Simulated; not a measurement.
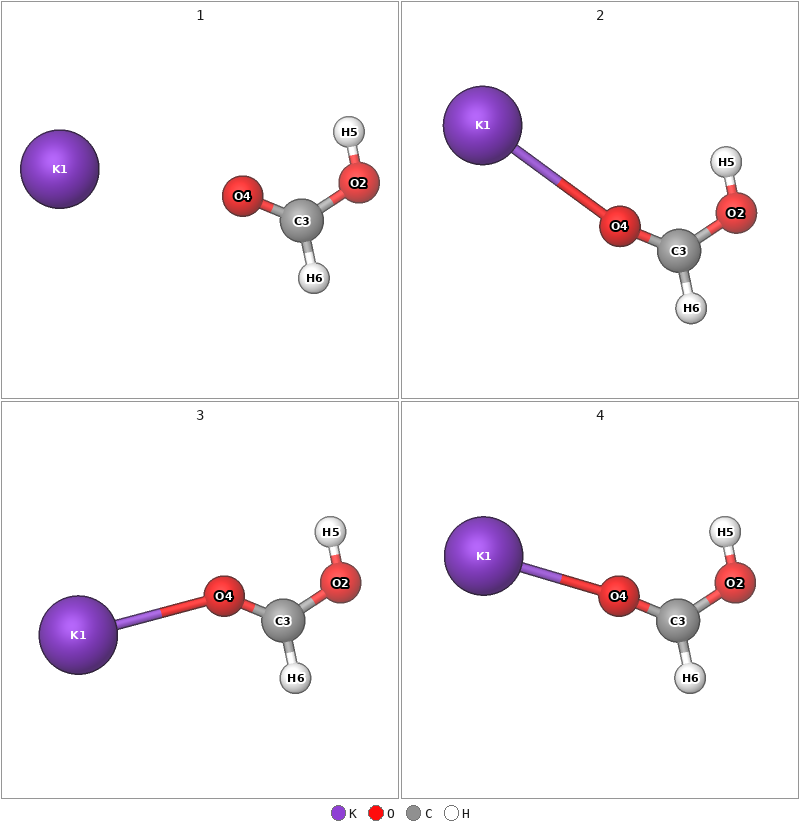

CH2KO2, charge +1. The first coordinate is: separation of O4 and K1 along their line in the relaxed pair; the second: sideways slip of K1. Nothing is relaxed (both partners rigid). The grid has 9 × 9 points. Points are written as (first, second). Energies: kJ/mol, counted from the lowest grid point. Level of theory: RKS B3LYP-D4/def2-SVPD.

The numbered pictures are structures from this grid.

Question: Which is the most stable, and how do the others follow?

Answer: 4, at (2.669 Å, −0.375 Å): 2.4 kJ/mol; 3, at (2.669 Å, 1.125 Å): 10.2 kJ/mol; 2, at (2.863 Å, −1.500 Å): 22.5 kJ/mol; 1, at (3.538 Å, 0.000 Å): 29.5 kJ/mol.

The map, with the structures marked:

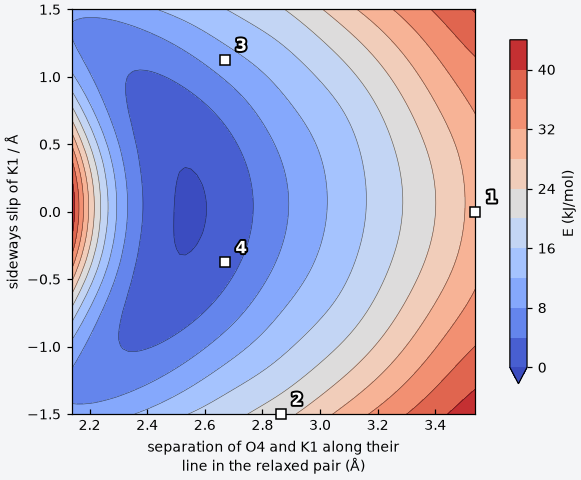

In the figure: filled contours. Between grid points the surface is interpolated.

Time and hardware: the run behind this (6 atoms in its input) took 7.1 min (wall time) on one thread of Arm Neoverse V2. The host was shared with other jobs. The program was a development build.
